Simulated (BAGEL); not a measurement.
# GeSiH3ClO (SMILES [SiH3][O][Ge][Cl]): HF/STO-3G (density fitting with cc-pvqz-jkfit)

What is the energy change on altering one bond length of GeSiH3ClO at HF/STO-3G (density fitting with cc-pvqz-jkfit)? 

The calculation is run with BAGEL 1.2.2.

1 further run of the same task is left out (set aside as unsound or not needed).

## (1) The molecule

GeSiH3ClO has 7 atoms, charge 0, and is taken as a singlet. SMILES: `[SiH3][O][Ge][Cl]`. The coordinates come from a PBE0-D4/def2-TZVP relaxation. This is one conformer, not always the lowest.

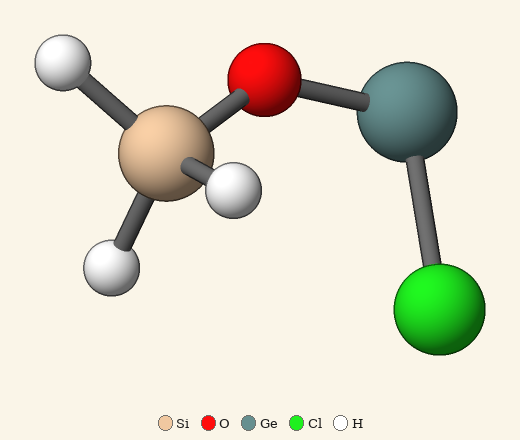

Viewed from a chosen angle; silicon light orange, oxygen red, germanium teal, chlorine green, hydrogen white.

## (2) A single-point energy at HF/STO-3G (density fitting with cc-pvqz-jkfit)

File calc.json:

```json
{ "bagel" : [

{
  "title" : "molecule",
  "basis" : "sto-3g",
  "df_basis" : "cc-pvqz-jkfit",
  "angstrom" : true,
  "geometry" : [
    { "atom" : "Si", "xyz" : [    0.184400,    0.664200,   -0.614200 ] },
    { "atom" : "O", "xyz" : [    0.434500,   -0.959500,   -0.413800 ] },
    { "atom" : "Ge", "xyz" : [    0.076600,   -2.215900,    0.776900 ] },
    { "atom" : "Cl", "xyz" : [   -0.991800,   -0.995100,    2.277600 ] },
    { "atom" : "H", "xyz" : [    0.795900,    1.045400,   -1.911300 ] },
    { "atom" : "H", "xyz" : [   -1.268900,    0.965100,   -0.643300 ] },
    { "atom" : "H", "xyz" : [    0.830700,    1.427800,    0.482400 ] }
  ]
},
{ "title" : "hf", "charge" : 0 },
{ "title" : "print", "file" : "orbitals.molden", "orbitals" : true }

]}
```

Command:

```
$ BAGEL_NUM_THREADS=1 BAGEL calc.json > calc.out
```

The log of the run:

```text
* using 1 threads per process

  ===============================================================
  ===============================================================

  *** Geometry ***

  { "atom" : "Si", "xyz" : [      0.348465,      1.255156,     -1.160670 ] },
  { "atom" : "O", "xyz" : [      0.821086,     -1.813192,     -0.781969 ] },
  { "atom" : "Ge", "xyz" : [      0.144753,     -4.187444,      1.468128 ] },
  { "atom" : "Cl", "xyz" : [     -1.874230,     -1.880466,      4.304040 ] },
  { "atom" : "H", "xyz" : [      1.504033,      1.975520,     -3.611834 ] },
  { "atom" : "H", "xyz" : [     -2.397873,      1.823775,     -1.215661 ] },
  { "atom" : "H", "xyz" : [      1.569795,      2.698151,      0.911604 ] },

  Number of auxiliary basis functions:      773

  Since a DF basis is specified, we compute 2- and 3-index integrals:
    o Being stored without compression. Storage requirement is 0.012 GB

  Number of basis functions:       44
  Number of electrons      :       74

    * METHOD: MOLECULE                             0.50

  *** RHF ***

  === Nuclear Repulsion ===
   416.5511977919

      * DIIS with orbital gradients will be used.

  === RHF iteration (sto-3g) ===
      0      -2867.52726093          0.00988929           0.07
      1      -2867.58805462          0.00571995           0.07
      2      -2867.60501461          0.00082518           0.07
      3      -2867.60569459          0.00020504           0.07
      4      -2867.60576399          0.00005339           0.06
      5      -2867.60576881          0.00001277           0.07
      6      -2867.60576911          0.00000329           0.06
      7      -2867.60576913          0.00000064           0.06
      8      -2867.60576913          0.00000016           0.06
      9      -2867.60576913          0.00000007           0.06
     10      -2867.60576913          0.00000002           0.06
     11      -2867.60576913          0.00000001           0.06
    * SCF iteration converged.

    * Permanent dipole moment:
           (   -0.520108,     0.224195,     0.882952) a.u.

    * METHOD: HF                                   0.93

    * METHOD: PRINT                                0.00

  ===============================================================
```

Run time: 1.7 s. Hardware: 1 thread of Intel Xeon 6975P-C (Granite Rapids), shared host; peak memory 0.12 GiB.

## (3) The distorted shape, same level

File hf.json:

```json
{ "bagel": [

{
  "title": "molecule",
  "basis": "sto-3g",
  "df_basis": "cc-pvqz-jkfit",
  "angstrom": "true",
  "geometry": [
    { "atom": "Si", "xyz": [   -0.549401,    0.206760,    0.942321 ] },
    { "atom": "O", "xyz": [   -0.299301,   -1.416940,    1.142721 ] },
    { "atom": "Ge", "xyz": [   -0.657201,   -2.673340,    2.333421 ] },
    { "atom": "Cl", "xyz": [   -1.725601,   -1.452540,    3.834121 ] },
    { "atom": "H", "xyz": [    0.795900,    1.045400,   -1.911300 ] },
    { "atom": "H", "xyz": [   -2.002701,    0.507660,    0.913221 ] },
    { "atom": "H", "xyz": [    0.096899,    0.970360,    2.038921 ] }
  ]
},
{
  "title": "hf"
},
{
  "title": "print",
  "file": "orbitals.molden",
  "orbitals": "true"
}

]}
```

Command:

```
$ BAGEL_NUM_THREADS=1 BAGEL hf.json > hf.out
```

The log of the run:

```text
* using 1 threads per process

  ===============================================================
  ===============================================================

  *** Geometry ***

  { "atom" : "Si", "xyz" : [     -1.038217,      0.390720,      1.780729 ] },
  { "atom" : "O", "xyz" : [     -0.565597,     -2.677629,      2.159430 ] },
  { "atom" : "Ge", "xyz" : [     -1.241930,     -5.051880,      4.409527 ] },
  { "atom" : "Cl", "xyz" : [     -3.260913,     -2.744903,      7.245439 ] },
  { "atom" : "H", "xyz" : [      1.504033,      1.975520,     -3.611834 ] },
  { "atom" : "H", "xyz" : [     -3.784556,      0.959338,      1.725738 ] },
  { "atom" : "H", "xyz" : [      0.183113,      1.833715,      3.853002 ] },

  Number of auxiliary basis functions:      773

  Since a DF basis is specified, we compute 2- and 3-index integrals:
    o Being stored without compression. Storage requirement is 0.012 GB

  Number of basis functions:       44
  Number of electrons      :       74

    * METHOD: MOLECULE                             0.40

  *** RHF ***

  === Nuclear Repulsion ===
   411.5056172135

      * DIIS with orbital gradients will be used.

  === RHF iteration (sto-3g) ===
      0      -2867.04759511          0.01114340           0.07
      1      -2867.01030123          0.01091832           0.06
      2      -2867.23960747          0.00531344           0.06
      3      -2867.27035521          0.00126754           0.06
      4      -2867.27179178          0.00059541           0.06
      5      -2867.27214046          0.00013431           0.07
      6      -2867.27215864          0.00002338           0.07
      7      -2867.27215925          0.00000271           0.06
      8      -2867.27215926          0.00000094           0.06
      9      -2867.27215926          0.00000013           0.06
     10      -2867.27215926          0.00000005           0.06
     11      -2867.27215926          0.00000001           0.06
     12      -2867.27215926          0.00000001           0.06
    * SCF iteration converged.

    * Permanent dipole moment:
           (   -0.169289,     0.580450,     0.081772) a.u.

    * METHOD: HF                                   0.97

    * METHOD: PRINT                                0.00

  ===============================================================
```

Wall time 1.6 s (1 thread of Intel Xeon 6975P-C (Granite Rapids), shared host); peak memory 0.12 GiB.

## (4) Outcome

Level: HF/STO-3G (density fitting with cc-pvqz-jkfit).

| quantity | value |
| --- | --- |
| first shape: total energy | -2867.60577 Eh |
| first shape: dipole moment | 2.67 D |
| first shape: HOMO energy | -7.47 eV |
| first shape: LUMO energy | 4.42 eV |
| first shape: HOMO–LUMO gap | 11.89 eV |
| distorted shape: total energy | -2867.27216 Eh |
| distorted shape: dipole moment | 1.55 D |
| distorted shape: HOMO energy | -4.01 eV |
| distorted shape: LUMO energy | 2.20 eV |
| distorted shape: HOMO–LUMO gap | 6.21 eV |
| energy change with the Si1–H5 bond stretched from 1.484 to 3.264 Å | 9.078 eV |

**Reading.** One bond (distorted shape) is far stretched, which a spin-restricted single reference describes badly; a broken-symmetry solution may lie lower. With the Si1–H5 bond stretched from 1.484 to 3.264 Å the energy rises by 9.08 eV (209 kcal/mol). The first shape isn't relaxed at this level, so the change isn't measured from a minimum. A restricted reference can't describe the breaking bond well at this length. The minimal basis adds a large error of its own.
